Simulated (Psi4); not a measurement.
Excited-state calculation of GaNH$_{2}$ClF

The run: excited-state calculation of GaNH$_{2}$ClF, SMILES [NH2][Ga]([F])[Cl]. Method and program: TDDFT (PBE)/pcseg-1, RKS (Psi4 1.11).

The geometry comes from this level: PBE0-D4/def2-TZVP.

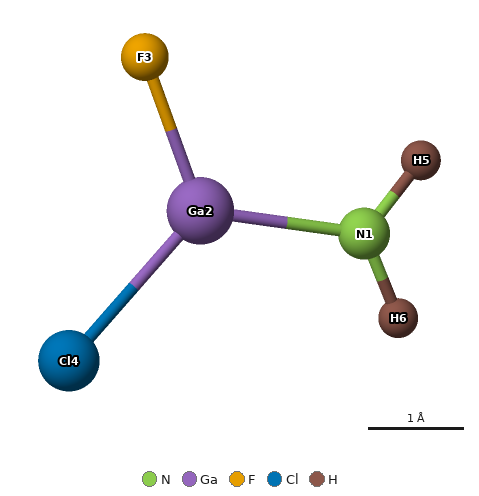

*The structure (ball-and-stick view, seen at a tilt; atoms are numbered from 1 in the order of the input). Sticks mark near contacts.*

Bond lengths as drawn: Cl–Ga 2.12 Å, F–Ga 1.74 Å, Ga–N 1.79 Å and H–N 1.00 to 1.01 Å.

## Results in brief

| quantity | value |
| --- | --- |
| outcome | converged |
| total energy | −2540.078336 hartree |
| basis functions | 83 |
| HOMO | −6.76 eV |
| LUMO | −2.08 eV |
| dipole moment | 3.12 D |
| lowest excitation | 4.89 eV |
| hardware | 1 thread of Intel Xeon (Granite Rapids), 12 GiB of memory available, shared host |
| wall time | 33 s |
| peak memory | 0.95 GiB |

## Input (clfgah2n.py)
```python
import psi4

psi4.set_memory(1600000000)
psi4.set_num_threads(1)
psi4.set_output_file('output.dat', False)

molecule = psi4.geometry("""
N     -0.36547303     1.94074873    -0.08673843
Ga     0.44030619    -1.34359527     0.02437747
F      2.96554721    -2.30792252     1.90730058
Cl    -1.39858630    -4.17364912    -2.12348525
H      0.38153570     3.19647174     1.12778855
H     -1.94377229     2.56738191    -0.93654827
units au
symmetry c1
""")

options = {'basis': 'pcseg-1', 'reference': 'rks', 'puream': True, 'scf_type': 'pk', 'dft_radial_points': 99, 'dft_spherical_points': 590, 'save_jk': True}
psi4.set_options(options)

from psi4.driver.procrouting.response.scf_response import tdscf_excitations
result, w = psi4.energy('pbe', return_wfn=True)
states = tdscf_excitations(w, states=4, tda=False)
for k, s in enumerate(states, 1):
    print(f"root {k}: {s['EXCITATION ENERGY'] * 27.211386:.4f} eV  f = {s['OSCILLATOR STRENGTH (LEN)']:.4f}  {s['SYMMETRY']}")
print(f'total energy {result:.8f} hartree = {result * 27.211386:.5f} eV')
```

Command:
```bash
python clfgah2n.py
```

## What the program printed
```
Psi4 1.11 release

   => Loading Basis Set <=

    Name: PCSEG-1
    Role: ORBITAL
    Keyword: BASIS

         ---------------------------------------------------------
                                   SCF
                              RKS Reference
                        1 Threads,   1525 MiB Core
         ---------------------------------------------------------

  ==> Geometry <==

    Molecular point group: c1
    Full point group: C1

    Geometry (in Bohr), charge = 0, multiplicity = 1:

       Center              X                  Y                   Z               Mass
    ------------   -----------------  -----------------  -----------------  -----------------
         N           -0.589283448039     3.736259816397     0.182222742796    14.003074004430
         GA           0.216495771961     0.451915816397     0.293338642796    68.925573500000
         F            2.741736791961    -0.512411433603     2.176261752796    18.998403162730
         CL          -1.622396718039    -2.378138033603    -1.854524077204    34.968852682000
         H            0.157725281961     4.991982826397     1.396749722796     1.007825032230
         H           -2.167582708039     4.362892996397    -0.667587097204     1.007825032230

  Running in c1 symmetry.

  Rotational constants: A =      0.19945  B =      0.09683  C =      0.06521 [cm^-1]
  Rotational constants: A =   5979.28156  B =   2902.92608  C =   1954.82572 [MHz]
  Nuclear repulsion =  362.460692614806533

  Charge       = 0
  Multiplicity = 1
  Electrons    = 66
  Nalpha       = 33
  Nbeta        = 33

  ==> Algorithm <==

  SCF Algorithm Type is PK.
  DIIS enabled.
  MOM disabled.
  Fractional occupation disabled.
  Guess Type is SAD.
  Energy threshold   = 1.00e-06
  Density threshold  = 1.00e-06
  Integral threshold = 1.00e-12

  ==> Primary Basis <==

  Basis Set: PCSEG-1
    Blend: PCSEG-1
    Number of shells: 37
    Number of basis functions: 83
    Number of Cartesian functions: 88
    Spherical Harmonics?: true
    Max angular momentum: 2

  ==> DFT Potential <==

   => LibXC <=

    Version 7.1.2

   => Composite Functional: PBE <=

    PBE GGA Exchange-Correlation Functional

    Deriv               =              1
    GGA                 =           TRUE
    Meta                =          FALSE

    Exchange Hybrid     =          FALSE
    MP2 Hybrid          =          FALSE

   => Exchange Functionals <=

    1.0000     XC_GGA_X_PBE

   => Correlation Functionals <=

    1.0000     XC_GGA_C_PBE

   => LibXC Density Thresholds  <==

    XC_GGA_C_PBE:  1.00E-12
    XC_GGA_X_PBE:  1.00E-15

   => Molecular Quadrature <=

    Radial Scheme          =       TREUTLER
    Pruning Scheme         =           NONE
    Nuclear Scheme         =       TREUTLER

    Blocking Scheme        =         OCTREE
    BS radius alpha        =              1
    Pruning alpha          =              1
    Radial Points          =             99
    Spherical Points       =            590
    Total Points           =         333244
    Total Blocks           =           2434
    Max Points             =            256
    Max Functions          =             80
    Weights Tolerance      =       1.00E-15

  ==> Integral Setup <==

  Using in-core PK algorithm.
   Calculation information:
      Number of atoms:                   6
      Number of AO shells:              37
      Number of primitives:             90
      Number of atomic orbitals:        88
      Number of basis functions:        83

      Integral cutoff                 1.00e-12
      Number of threads:                 1

  Performing in-core PK
  Using 12155682 doubles for integral storage.
  We computed 207121 shell quartets total.
  Whereas there are 247456 unique shell quartets.

  ==> DiskJK: Disk-Based J/K Matrices <==

    J tasked:                  Yes
    K tasked:                   No
    wK tasked:                  No
    Memory [MiB]:              556
    Schwarz Cutoff:          1E-12

  Cached 100.0% of DFT collocation blocks in 0.574 [GiB].

  Minimum eigenvalue in the overlap matrix is 1.8424536236E-02.
  Reciprocal condition number of the overlap matrix is 3.9993707340E-03.
    Using symmetric orthogonalization.

  ==> Pre-Iterations <==

  SCF Guess: Superposition of Atomic Densities via on-the-fly atomic UHF (no occupation information).

   -------------------------
    Irrep   Nso     Nmo
   -------------------------
     A         83      83
   -------------------------
    Total      83      83
   -------------------------

  ==> Iterations <==

                        Total Energy        Delta E     RMS |[F,P]|

   @RKS iter SAD: -2536.48276716023656   -2.53648e+03   0.00000e+00
   @RKS iter   1: -2539.17244055413767   -2.68967e+00   1.55783e-02 ADIIS/DIIS
   @RKS iter   2: -2537.19805558475991    1.97438e+00   3.03088e-02 ADIIS/DIIS
   @RKS iter   3: -2540.02118063517537   -2.82313e+00   3.65088e-03 ADIIS/DIIS
   @RKS iter   4: -2539.96942761490482    5.17530e-02   5.64993e-03 ADIIS/DIIS
   @RKS iter   5: -2540.07787067311801   -1.08443e-01   3.20098e-04 ADIIS/DIIS
   @RKS iter   6: -2540.07817301884143   -3.02346e-04   2.48301e-04 ADIIS/DIIS
   @RKS iter   7: -2540.07831249223182   -1.39473e-04   9.26682e-05 DIIS
   @RKS iter   8: -2540.07833527483945   -2.27826e-05   9.32365e-06 DIIS
   @RKS iter   9: -2540.07833557246022   -2.97621e-07   3.26876e-06 DIIS
   @RKS iter  10: -2540.07833561873622   -4.62760e-08   7.58405e-07 DIIS
  Energy and wave function converged.

  ==> Post-Iterations <==

   Electrons on quadrature grid:
      Ntotal   =   65.9999970111 ; deviation = -2.989e-06

    Orbital Energies [Eh]
    ---------------------

    Doubly Occupied:

       1A   -370.856126     2A   -100.642633     3A    -45.299133
       4A    -40.168218     5A    -40.164594     6A    -40.163510
       7A    -24.217598     8A    -13.998110     9A     -9.167274
      10A     -6.993903    11A     -6.986867    12A     -6.986107
      13A     -5.302848    14A     -3.652906    15A     -3.647013
      16A     -3.644159    17A     -1.048008    18A     -0.819973
      19A     -0.802240    20A     -0.786888    21A     -0.784688
      22A     -0.780345    23A     -0.755606    24A     -0.730147
      25A     -0.464363    26A     -0.450687    27A     -0.377124
      28A     -0.359119    29A     -0.340016    30A     -0.320303
      31A     -0.300274    32A     -0.292160    33A     -0.248445

    Virtual:

      34A     -0.076307    35A     -0.040333    36A      0.022910
      37A      0.041370    38A      0.073038    39A      0.109124
      40A      0.133085    41A      0.211813    42A      0.225952
      43A      0.238465    44A      0.252155    45A      0.257258
      46A      0.277123    47A      0.329670    48A      0.372059
      49A      0.392492    50A      0.473299    51A      0.495896
      52A      0.540950    53A      0.612950    54A      0.647358
      55A      0.651380    56A      0.691048    57A      0.698707
      58A      0.727658    59A      0.764012    60A      0.801960
      61A      0.989759    62A      1.001157    63A      1.096064
      64A      1.108534    65A      1.153369    66A      1.235901
      67A      1.430105    68A      1.665869    69A      1.879246
      70A      1.920178    71A      1.965736    72A      2.100215
      73A      2.193909    74A      2.342641    75A      2.402389
      76A      2.408218    77A      2.417293    78A      2.471884
      79A      2.500507    80A      2.579242    81A      2.687709
      82A      3.146541    83A      3.230099

    Final Occupation by Irrep:
              A
    DOCC [    33 ]
    NA   [    33 ]
    NB   [    33 ]

  @RKS Final Energy: -2540.07833561873622

   => Energetics <=

    Nuclear Repulsion Energy =            362.4606926148065327
    One-Electron Energy =               -4256.9830316094221416
    Two-Electron Energy =                1475.3060963175819325
    DFT Exchange-Correlation Energy =    -120.8620929417023149
    Empirical Dispersion Energy =           0.0000000000000000
    VV10 Nonlocal Energy =                  0.0000000000000000
    Total Energy =                      -2540.0783356187362187

Computation Completed

Properties will be evaluated at   0.000000,   0.000000,   0.000000 [a0]

Properties computed using the SCF density matrix

 Multipole Moments:

 ------------------------------------------------------------------------------------
     Multipole            Electronic (a.u.)      Nuclear  (a.u.)        Total (a.u.)
 ------------------------------------------------------------------------------------

 L = 1.  Multiply by 2.5417464519 to convert [e a0] to [Debye]
 Dipole X            :          1.8049374           -2.3285857           -0.5236483
 Dipole Y            :         -3.3689225            4.4780354            1.1091128
 Dipole Z            :          0.8441423           -0.8423338            0.0018085
 Magnitude           :                                                    1.2265162

 ------------------------------------------------------------------------------------

	total time  =          8 seconds =       0.13 minutes

******************************************************************************************
**********                               WARNING                                **********
**********       The names of excited state variables changed between 1.5       **********
**********     and 1.6. For a quick solution, remove the symmetry specifier     **********
**********   from the variable name. For full details, see 'Notes on Psivars'   **********
**********                        in the documentation.                         **********
******************************************************************************************

         ---------------------------------------------------------
                         TDSCF excitation energies
         ---------------------------------------------------------

  ==> Options <==

     Residual threshold  : 1.0000e-04
     Initial guess       : denominators
     Reference           : RHF
     Solver type         : RPA (Hamiltonian)

  ==> Requested Excitations <==

      4 singlet states with A symmetry

  ==> Seeking the lowest 4 singlet states with A symmetry

                        Generalized Hamiltonian Solver

  ==> Options <==

    Max number of iterations        = 60
    Eigenvector tolerance           = 1.0000e-04
    Max number of expansion vectors = 800

  => Iterations <=
                              Max[D[value]]     Max[|R|]   # vectors
  HamiltonianSolver iter   1:   2.44191e-01  1.31317e-01     16
  HamiltonianSolver iter   2:   8.18630e-03  5.11434e-02     20
  HamiltonianSolver iter   3:   5.57242e-04  1.84971e-02     28
  HamiltonianSolver iter   4:   4.83165e-05  6.28542e-03     36
  HamiltonianSolver iter   5:   4.03443e-06  2.63652e-03     44
  HamiltonianSolver iter   6:   6.84941e-07  1.10578e-03     52
  HamiltonianSolver iter   7:   1.28667e-07  4.27240e-04     60
  HamiltonianSolver iter   8:   1.72739e-08  1.50063e-04     66
  HamiltonianSolver iter   9:   1.86696e-09  7.44448e-05     68      Converged

******************************************************************************************
**********                               WARNING                                **********
**********  Length-gauge rotatory strengths are **NOT** gauge-origin invariant  **********
******************************************************************************************

                                    Excitation Energy         Total Energy        Oscillator Strength             Rotatory Strength
     #   Sym: GS->ES (Trans)        au              eV              au          au (length)    au (velocity)    au (length)    au (velocity)
    ---- -------------------- --------------- --------------- --------------- --------------- --------------- --------------- ---------------
     1        A->A (1 A)       0.17978         4.89210        -2539.89855      0.0163          0.0189         -0.0052         -0.0042
     2        A->A (1 A)       0.22171         6.03298        -2539.85663      0.0120          0.0131         -0.0043         -0.0047
     3        A->A (1 A)       0.22922         6.23731        -2539.84912      0.0163          0.0115          0.0056          0.0036
     4        A->A (1 A)       0.23539         6.40541        -2539.84294      0.0470          0.0276          0.0004          0.0007

Contributing excitations and de-excitations
Only contributions with abs(coeff) > 1.00e-01 will be printed:

Excited State    1 (1 A):   0.17978 au   253.44 nm f = 0.0163
  Sums of squares: Xssq =  1.001189e+00; Yssq =  1.189301e-03; Xssq - Yssq =  1.000000e+00
     33a  ->  34a     0.994073 (98.818%)

Excited State    2 (1 A):   0.22171 au   205.51 nm f = 0.0120
  Sums of squares: Xssq =  1.000692e+00; Yssq =  6.919486e-04; Xssq - Yssq =  1.000000e+00
     32a  ->  34a     0.968001 (93.703%)
     33a  ->  35a    -0.234715 ( 5.509%)

Excited State    3 (1 A):   0.22922 au   198.78 nm f = 0.0163
  Sums of squares: Xssq =  1.000528e+00; Yssq =  5.284362e-04; Xssq - Yssq =  1.000000e+00
     31a  ->  34a     0.985416 (97.105%)
     33a  ->  35a     0.140339 ( 1.969%)

Excited State    4 (1 A):   0.23539 au   193.56 nm f = 0.0470
  Sums of squares: Xssq =  1.005445e+00; Yssq =  5.445261e-03; Xssq - Yssq =  1.000000e+00
     27a  ->  34a    -0.139213 ( 1.938%)
     30a  ->  34a    -0.397455 (15.797%)
     31a  ->  34a    -0.150482 ( 2.264%)
     31a  ->  35a    -0.110610 ( 1.223%)
     32a  ->  34a     0.219128 ( 4.802%)
     33a  ->  35a     0.849111 (72.099%)

******************************************************************************************
**********                               WARNING                                **********
**********       The names of excited state variables changed between 1.5       **********
**********     and 1.6. For a quick solution, remove the symmetry specifier     **********
**********   from the variable name. For full details, see 'Notes on Psivars'   **********
**********                        in the documentation.                         **********
******************************************************************************************
```

## Standard output
```
root 1: 4.8921 eV  f = 0.0163  A
root 2: 6.0330 eV  f = 0.0120  A
root 3: 6.2373 eV  f = 0.0163  A
root 4: 6.4054 eV  f = 0.0470  A
total energy -2540.07833562 hartree = -69119.05206 eV
```

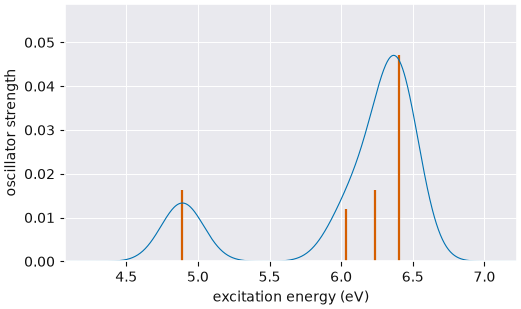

*Computed excitations as sticks (degenerate states added up, dark ones marked on the axis), with a Gaussian envelope of 0.35 eV full width at half maximum, scaled to the tallest.*

Of the 4 states the lowest lies at 4.89 eV (f = 0.016); the strongest line is at 6.41 eV, or 194 nm (f = 0.047).

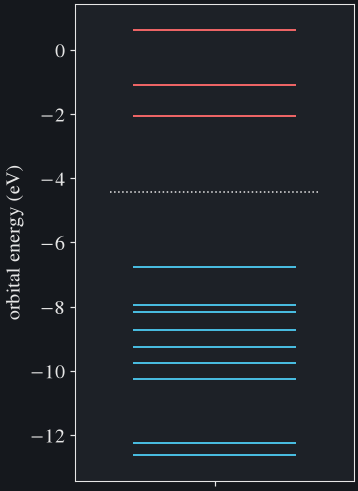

*Orbital energies near the frontier; the dotted line parts filled from empty levels, and levels within 0.02 eV of each other stand side by side.*

Highest filled −6.76 eV, lowest empty −2.08 eV, 4.68 eV apart.
